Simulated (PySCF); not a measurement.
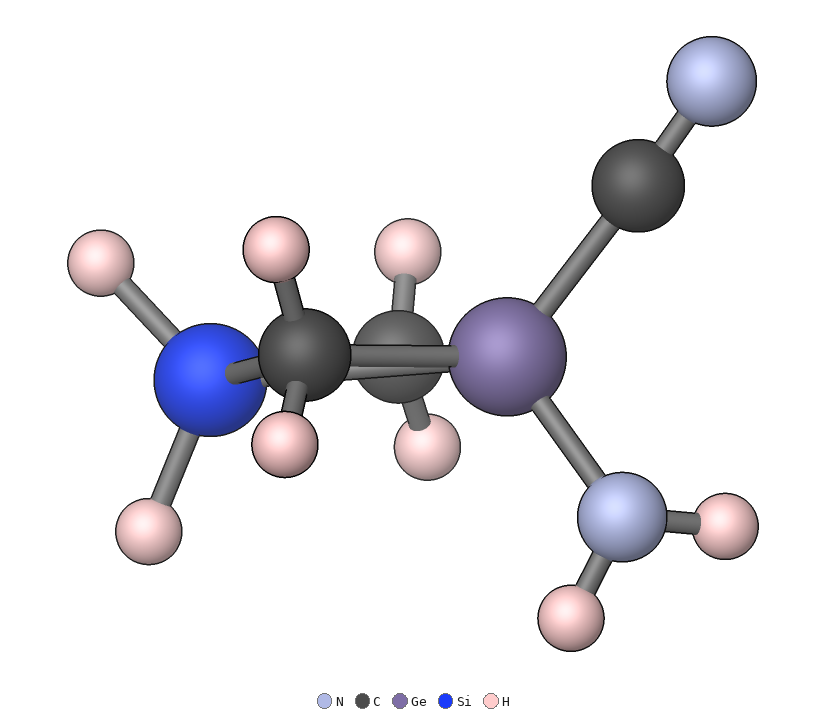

Computed geometry: GFN2-xTB optimisation. No frequency run is at hand to confirm it as a minimum. Properties computed with B3LYP/def2-SVPD, gas phase (PySCF 2.14.0). Excitations: vertical, linear response.

Computed properties:

The species is C₃H₈GeN₂Si.
- dipole moment: 4.48 D
- HOMO energy (Kohn–Sham orbital): −7.38 eV
- LUMO energy (Kohn–Sham orbital): −0.86 eV
- HOMO–LUMO gap: 6.52 eV
- mean static polarisability: 101.2 bohr³
- lowest vertical singlet excitation: 5.66 eV
- its oscillator strength: 0.042
- brightest of the 8 lowest singlets: 5.83 eV
- its oscillator strength: 0.04

The geometry is semi-empirical. Around Ge, Si such bond lengths and angles can be off by a tenth of an ångström or more and by several degrees, and values that hang on the shape move with them.

The TDDFT B3LYP/def2-SVPD run behind this (15 atoms in its input) took 60 s of wall time on one thread of Arm Neoverse V2, with a peak memory of 0.92 GiB. The host was shared with other jobs.
